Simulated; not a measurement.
**AsP (slab): density, localisation and related maps**

```cif
data_structure
_symmetry_space_group_name_H-M 'P 1'
_symmetry_Int_Tables_number 1
_cell_length_a 3.4237
_cell_length_b 3.4237
_cell_length_c 20.1478
_cell_angle_alpha 90.000
_cell_angle_beta 90.000
_cell_angle_gamma 120.000
_cell_volume 204.53
loop_
_atom_site_label
_atom_site_type_symbol
_atom_site_fract_x
_atom_site_fract_y
_atom_site_fract_z
_atom_site_occupancy
P1 P 0.33333 0.66667 0.28906 1
As1 As 0.66667 0.33333 0.22335 1
P2 P 0.00000 0.33333 0.51806 1
As2 As 0.33333 0.00000 0.45235 1
```

All numbers below come from DFT PBE+D3(BJ), scalar-relativistic, plane waves, PAW.

The density is the valence pseudo-density of a PAW calculation; it isn't the true density close to the nuclei.

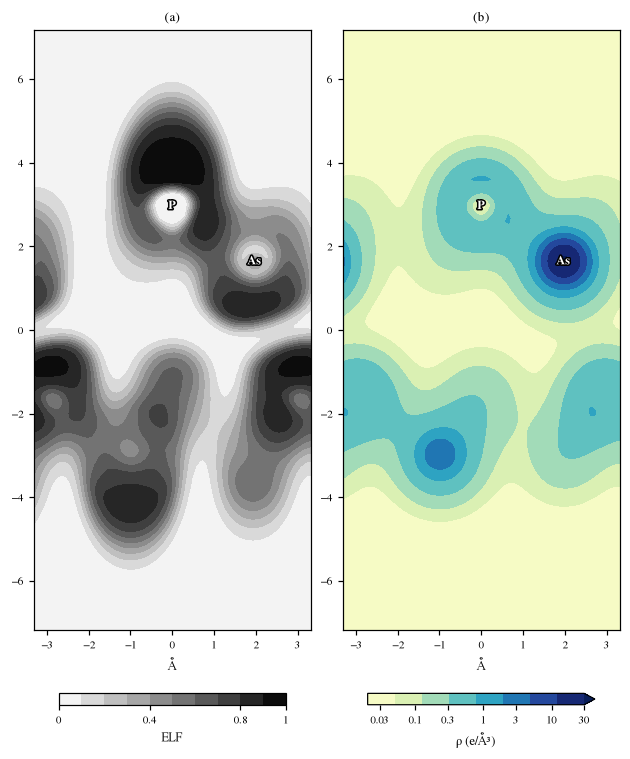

Figure 1. (a) electron localisation function; (b) valence charge density (pseudo) on the (110) plane of the calculation cell, a cut from vacuum to vacuum.

Question: What do the fields say about this system?

Answer: The section cuts through P and As sites. Atoms just off the plane (P, 0.6 Å away and As, 0.6 Å away) can leave unmarked features too. As–P (2.38 Å): ρ at the midpoint is about 0.61 e/Å³; the ELF peaks at about 0.85 between the atoms, as expected for a shared electron pair. The density dies away to nearly zero in the vacuum. The ELF also peaks beside As and P, away from the bonds: lone-pair regions.

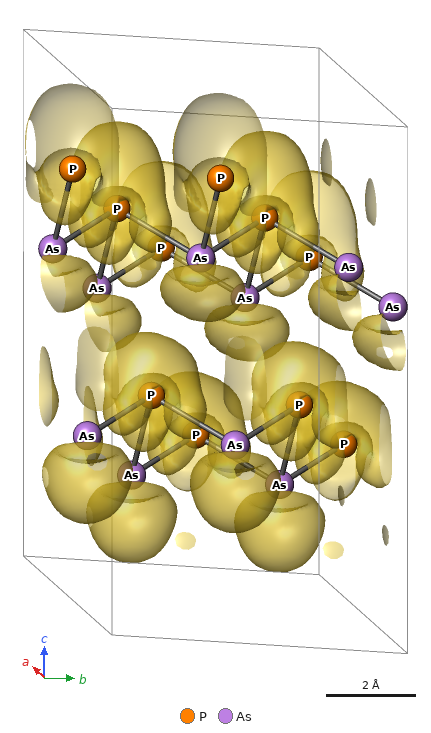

Figure 2. Isosurface of the ELF at 0.7 (yellow), seen at an oblique angle. Only the valence region is drawn (cores and ρ < 0.01 e/Å³ removed). Sticks mark near contacts.

Question: Identify the bonds, lone pairs and shells in this picture.

Answer: The surface consists of two regions on P in which the atom's valence shell and bonds are merged and two lobes on As, pointing away from the bonds (lone pairs), counted in one cell of 4 atoms. Counts are for one cell; the picture repeats the cell along the surface.

Question: Metal or insulator at this level of theory?

Answer: It is gapped, with a Kohn–Sham gap of 0.90 eV on the k-point mesh, an upper bound to the gap of this method.

Cost: the PBE+D3(BJ) single point behind this (4 atoms in its input) took 20 s of wall time on one thread of Intel Xeon Platinum 8259CL (Skylake/Cascade Lake), with a peak memory of 0.52 GiB. Launch command: `dft run input.yaml --threads 1 --pin off --max-ram 3072MiB --backend cpu --events-out ev --progress --plain --runs-dir out`. The host was shared, and the program was a development build.
